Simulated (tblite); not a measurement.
**Run report: C$_{8}$H$_{7}$FSi, geometry relaxation**

C$_{8}$H$_{7}$FSi, SMILES C#C[Si](F)(C#CC)C#CC, computed with GFN2-xTB geometry optimisation, gas phase (tblite 0.8.0).

It belongs to a series of runs on one base structure; here: H on Si replaced by propynyl.

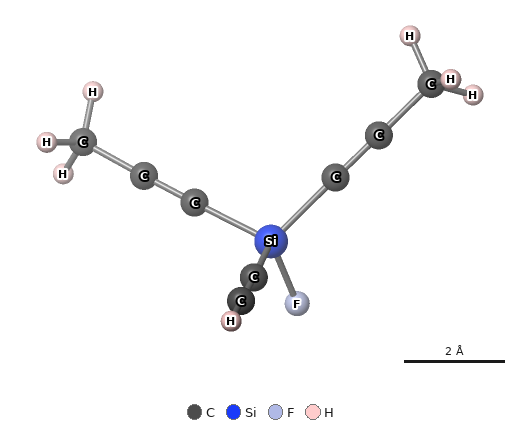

**Figure 1.** The starting structure (ball-and-stick view, seen at a tilt). Bond lengths as drawn: C–C 1.20 to 1.48 Å, C–H 1.07 to 1.13 Å, C–Si 1.81 to 1.84 Å and F–Si 1.69 Å.

## Input file
```
{"job": {"kind": "relax", "xc": "GFN2-xTB", "basis": "xTB"}, "charge": 0, "multiplicity": 1}
C     -0.518900     3.174000    -1.815900
C     -0.352200     1.997200    -1.627800
Si    -0.052700     0.200900    -1.335200
F      0.039000    -0.576000    -2.837800
C     -1.421000    -0.489100    -0.344300
C     -2.330100    -0.970900     0.299600
C     -3.426200    -1.569900     1.085000
C      1.483000     0.074500    -0.380000
C      2.504300    -0.039600     0.264200
C      3.731900    -0.178800     1.073800
H     -0.697600     4.213100    -1.973600
H     -3.021600    -1.931200     2.038600
H     -3.857600    -2.465400     0.557700
H     -4.219400    -0.825600     1.292300
H      4.035700     0.842500     1.383000
H      4.505900    -0.602800     0.381000
H      3.590500    -0.841000     1.929400
```

The first line tells a small driver script what to run in tblite; the rest is the geometry in Å.

Launch command:
```bash
OMP_NUM_THREADS=1 python <driver script> task.json out
```

## Output
```
step      E/eV     max force
  0    -734.72733    1.720
  1    -734.84650    2.057
  2    -734.83013    3.151
  3    -734.91619    0.460
  4    -734.92695    0.373
  5    -734.93617    1.361
  6    -734.94841    0.319
  7    -734.95111    0.202
  8    -734.95241    0.424
  9    -734.95506    0.171
 10    -734.95602    0.145
 11    -734.95727    0.092
 12    -734.95775    0.084
 13    -734.95823    0.055
 14    -734.95861    0.061
 15    -734.95906    0.071
 16    -734.95941    0.058
 17    -734.95962    0.038
 18    -734.95974    0.033
 19    -734.95988    0.046
 20    -734.96006    0.052
 21    -734.96023    0.036
 22    -734.96034    0.030
 23    -734.96043    0.030
 24    -734.96053    0.044
 25    -734.96064    0.041
 26    -734.96073    0.019
 27    -734.96079    0.019
 28    -734.96087    0.032
 29    -734.96101    0.057
 30    -734.96122    0.066
 31    -734.96145    0.046
 32    -734.96164    0.039
 33    -734.96180    0.036
 34    -734.96197    0.056
 35    -734.96216    0.054
 36    -734.96231    0.027
 37    -734.96241    0.024
 38    -734.96253    0.039
 39    -734.96272    0.066
 40    -734.96300    0.072
 41    -734.96324    0.043
 42    -734.96336    0.028
 43    -734.96342    0.027
 44    -734.96350    0.038
 45    -734.96363    0.051
 46    -734.96382    0.050
 47    -734.96401    0.030
 48    -734.96413    0.027
 49    -734.96421    0.022
 50    -734.96427    0.025
 51    -734.96434    0.020
 52    -734.96439    0.025
 53    -734.96442    0.012
 54    -734.96444    0.011
 55    -734.96447    0.016
 56    -734.96451    0.022
 57    -734.96456    0.026
 58    -734.96460    0.016
 59    -734.96461    0.014
 60    -734.96462    0.013
 61    -734.96463    0.017
 62    -734.96464    0.017
 63    -734.96465    0.007
```

## Trajectory as extended XYZ (Å, eV, eV/Å), 6 of the 64 frames kept, from step=0 to step=63
```
17
Properties=species:S:1:pos:R:3:forces:R:3 step=0 energy=-734.72733
C    -0.5189    3.1740   -1.8159   -0.1060   0.2190  -0.0270
C    -0.3522    1.9972   -1.6278   -0.0780   0.3900  -0.2410
Si   -0.0527    0.2009   -1.3352   -0.2560  -0.2720  -1.5680
F     0.0390   -0.5760   -2.8378   -0.0530   0.6830   1.4170
C    -1.4210   -0.4891   -0.3443   -1.1500  -0.6970   0.6310
C    -2.3301   -0.9709    0.2996   -0.1940  -0.1180  -0.0270
C    -3.4262   -1.5699    1.0850    0.2470  -0.1830  -0.4440
C     1.4830    0.0745   -0.3800    1.5210  -0.3170   0.7390
C     2.5043   -0.0396    0.2642   -0.0500  -0.1720   0.3140
C     3.7319   -0.1788    1.0738   -0.1660   0.4130  -1.3520
H    -0.6976    4.2131   -1.9736    0.1160  -0.4900   0.0770
H    -3.0216   -1.9312    2.0386   -0.0710   0.1530  -0.1550
H    -3.8576   -2.4654    0.5577    0.3640   0.9640   0.3070
H    -4.2194   -0.8256    1.2923    0.4350  -0.4120  -0.2370
H     4.0357    0.8425    1.3830   -0.0490  -0.6950  -0.0020
H     4.5059   -0.6028    0.3810   -0.4660   0.3310   0.7460
H     3.5905   -0.8410    1.9294   -0.0450   0.2040  -0.1780
17
Properties=species:S:1:pos:R:3:forces:R:3 step=13 energy=-734.95823
C    -0.5374    3.1862   -1.8206    0.0010  -0.0320  -0.0030
C    -0.3666    2.0078   -1.6615   -0.0130   0.0460   0.0240
Si   -0.0699    0.2164   -1.3112   -0.0060   0.0080  -0.0180
F     0.0428   -0.5435   -2.7362    0.0130   0.0010   0.0240
C    -1.4649   -0.5264   -0.3674    0.0250   0.0290  -0.0100
C    -2.3494   -0.9952    0.3014    0.0000  -0.0030  -0.0270
C    -3.4129   -1.5764    1.0848    0.0190   0.0030  -0.0110
C     1.5132    0.0241   -0.3914   -0.0370   0.0070  -0.0030
C     2.5133   -0.0565    0.2739    0.0060  -0.0130  -0.0120
C     3.7315   -0.1696    1.0397   -0.0030   0.0040  -0.0320
H    -0.6900    4.2153   -1.9766   -0.0060  -0.0010  -0.0190
H    -3.0156   -1.9195    2.0395   -0.0250  -0.0210   0.0220
H    -3.8425   -2.4230    0.5497   -0.0280  -0.0040   0.0240
H    -4.1896   -0.8343    1.2676   -0.0130  -0.0100  -0.0010
H     4.0428    0.8157    1.3857    0.0090  -0.0030   0.0150
H     4.5160   -0.5908    0.4120    0.0440  -0.0150   0.0290
H     3.5721   -0.8184    1.9007    0.0130   0.0020  -0.0010
17
Properties=species:S:1:pos:R:3:forces:R:3 step=25 energy=-734.96064
C    -0.5446    3.1919   -1.8288   -0.0080   0.0140  -0.0070
C    -0.3725    2.0175   -1.6457    0.0000  -0.0140   0.0040
Si   -0.0708    0.2249   -1.2996    0.0020   0.0410  -0.0010
F     0.0559   -0.5364   -2.7218   -0.0030  -0.0010  -0.0070
C    -1.4710   -0.5175   -0.3638   -0.0070  -0.0190   0.0150
C    -2.3534   -1.0043    0.2957    0.0070   0.0150  -0.0140
C    -3.4178   -1.5812    1.0820   -0.0120  -0.0020   0.0150
C     1.5136    0.0305   -0.3830    0.0060  -0.0070   0.0020
C     2.5277   -0.0651    0.2591   -0.0090   0.0040   0.0080
C     3.7410   -0.1752    1.0333    0.0180  -0.0030   0.0180
H    -0.7000    4.2186   -2.0003   -0.0030  -0.0160  -0.0080
H    -3.0242   -1.9229    2.0397   -0.0080  -0.0040  -0.0040
H    -3.8576   -2.4289    0.5566    0.0040   0.0080  -0.0040
H    -4.1914   -0.8347    1.2634   -0.0020  -0.0090  -0.0040
H     4.0443    0.8119    1.3825    0.0080  -0.0020   0.0070
H     4.5409   -0.5962    0.4250   -0.0020  -0.0090  -0.0110
H     3.5729   -0.8209    1.8958    0.0080   0.0050  -0.0100
17
Properties=species:S:1:pos:R:3:forces:R:3 step=38 energy=-734.96253
C    -0.5704    3.1943   -1.8555   -0.0010  -0.0150   0.0040
C    -0.3831    2.0313   -1.6215   -0.0060   0.0130  -0.0110
Si   -0.0669    0.2443   -1.2664    0.0120  -0.0360   0.0080
F     0.0608   -0.5028   -2.6978   -0.0020  -0.0060   0.0160
C    -1.4629   -0.5202   -0.3383    0.0070   0.0290  -0.0090
C    -2.3628   -0.9997    0.3026   -0.0080   0.0010   0.0030
C    -3.4353   -1.5842    1.0738    0.0170   0.0030  -0.0090
C     1.5247    0.0431   -0.3608   -0.0010   0.0080   0.0170
C     2.5429   -0.0603    0.2742    0.0120   0.0030   0.0160
C     3.7661   -0.1867    1.0329    0.0010   0.0040  -0.0190
H    -0.7369    4.2113   -2.0648   -0.0070   0.0160   0.0000
H    -3.0482   -1.9310    2.0316   -0.0110  -0.0180   0.0140
H    -3.8668   -2.4287    0.5368    0.0050  -0.0010  -0.0020
H    -4.2147   -0.8441    1.2549    0.0060   0.0110  -0.0130
H     4.0878    0.7932    1.3856   -0.0140   0.0100   0.0020
H     4.5534   -0.6106    0.4100   -0.0060  -0.0150  -0.0150
H     3.6053   -0.8370    1.8926   -0.0050  -0.0050  -0.0020
17
Properties=species:S:1:pos:R:3:forces:R:3 step=50 energy=-734.96427
C    -0.6034    3.1962   -1.8813    0.0020   0.0020  -0.0080
C    -0.3886    2.0441   -1.6198   -0.0100  -0.0110   0.0000
Si   -0.0610    0.2666   -1.2286    0.0130  -0.0210   0.0010
F     0.0766   -0.5027   -2.6478    0.0000  -0.0040   0.0100
C    -1.4596   -0.4930   -0.3025    0.0110   0.0110  -0.0100
C    -2.3603   -0.9928    0.3212   -0.0040   0.0010   0.0000
C    -3.4478   -1.5881    1.0613    0.0020   0.0020  -0.0060
C     1.5266    0.0723   -0.3161    0.0000   0.0050  -0.0020
C     2.5553   -0.0523    0.2975    0.0080  -0.0010   0.0050
C     3.7930   -0.2014    1.0267   -0.0040   0.0010  -0.0060
H    -0.7891    4.2037   -2.1190   -0.0040   0.0170   0.0080
H    -3.0894   -1.9506    2.0245    0.0050   0.0030   0.0060
H    -3.8655   -2.4246    0.5016   -0.0070  -0.0020  -0.0050
H    -4.2287   -0.8465    1.2285   -0.0150  -0.0050   0.0080
H     4.1330    0.7715    1.3818    0.0080  -0.0030  -0.0040
H     4.5570   -0.6314    0.3790    0.0030   0.0070   0.0010
H     3.6447   -0.8589    1.8832   -0.0070  -0.0030   0.0020
17
Properties=species:S:1:pos:R:3:forces:R:3 step=63 energy=-734.96465
C    -0.6095    3.1943   -1.8837    0.0010   0.0030  -0.0010
C    -0.3951    2.0410   -1.6265    0.0030  -0.0050   0.0040
Si   -0.0587    0.2672   -1.2236    0.0050   0.0040   0.0000
F     0.0836   -0.5167   -2.6340    0.0000  -0.0020   0.0000
C    -1.4606   -0.4849   -0.2966   -0.0010  -0.0020  -0.0010
C    -2.3655   -0.9846    0.3211    0.0010   0.0010  -0.0010
C    -3.4523   -1.5863    1.0573   -0.0050  -0.0020   0.0030
C     1.5299    0.0827   -0.3104    0.0000  -0.0020   0.0000
C     2.5605   -0.0471    0.2990    0.0000  -0.0010   0.0000
C     3.7992   -0.2030    1.0249    0.0000   0.0020   0.0010
H    -0.7971    4.2033   -2.1154   -0.0020  -0.0020   0.0020
H    -3.0922   -1.9506    2.0195    0.0000   0.0000   0.0020
H    -3.8653   -2.4228    0.4939   -0.0010  -0.0020  -0.0030
H    -4.2388   -0.8514    1.2283   -0.0010   0.0040  -0.0010
H     4.1453    0.7672    1.3816    0.0010  -0.0010   0.0000
H     4.5605   -0.6338    0.3746   -0.0020   0.0000   0.0010
H     3.6489   -0.8623    1.8801    0.0000   0.0030  -0.0060
```

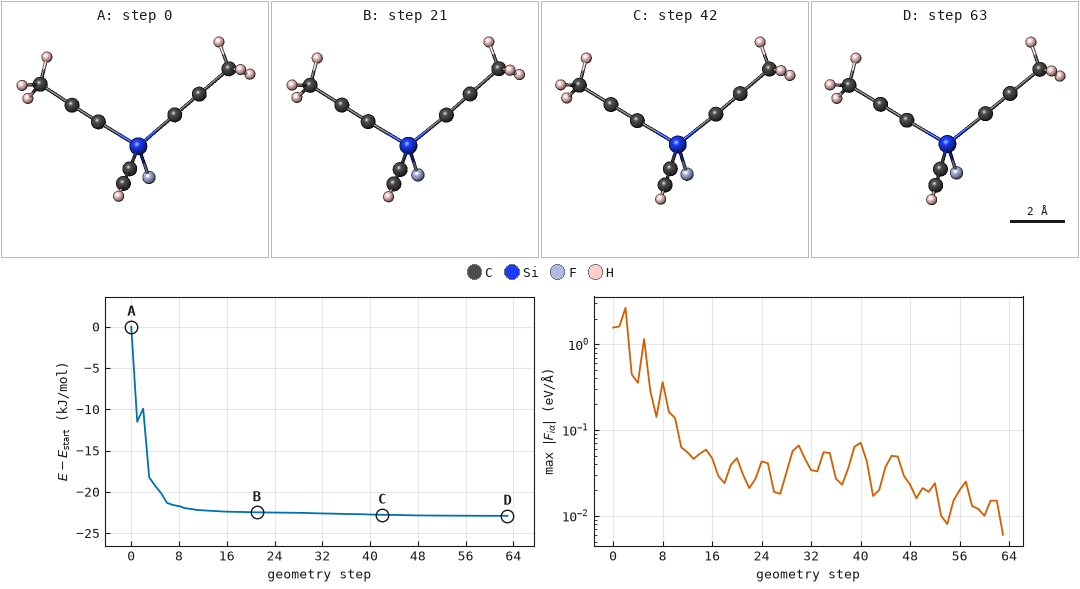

**Figure 2.** Frames of the relaxation (ball-and-stick view, seen at a tilt) above the curves, on which the letters mark them (steps are counted from 0).

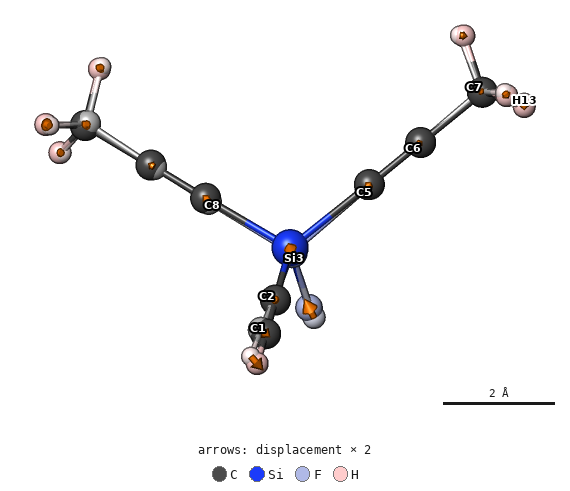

**Figure 3.** Start (faint) and end (solid) with the displacements as orange arrows, magnified 2 times (ball-and-stick view, seen at a tilt). The two geometries are laid on each other by the best rigid fit. Over 63 geometry steps the energy falls by 22.9 kJ/mol. Largest force component: 1.6 eV/Å at the start, 0.006 eV/Å at the end. The largest move after the best rigid fit is that of F4, 0.22 Å. By element the largest moves are F 0.22 Å, H 0.17 Å, Si 0.13 Å, C 0.12 Å. Among the contacts that change: Si3–F4 1.694 → 1.620 Å, C7–H13 1.125 → 1.090 Å, C10–H16 1.122 → 1.090 Å, C6–C7 1.475 → 1.444 Å. Among the angles that change: F4–Si3–C8 112.9° → 107.9°, C2–Si3–C8 106.8° → 111.2°, C9–C10–H16 105.7° → 110.0°. (Atoms are counted from 1 in the order of the input.)

## Results in brief

| quantity | value |
| --- | --- |
| outcome | converged |
| total energy | −734.9647 eV |
| hardware | 1 CPU thread, shared host |
| wall time | 0.87 s |
| peak memory | 0.18 GiB |

Hardware used: one thread of Arm Neoverse N1. The machine was shared with other jobs.
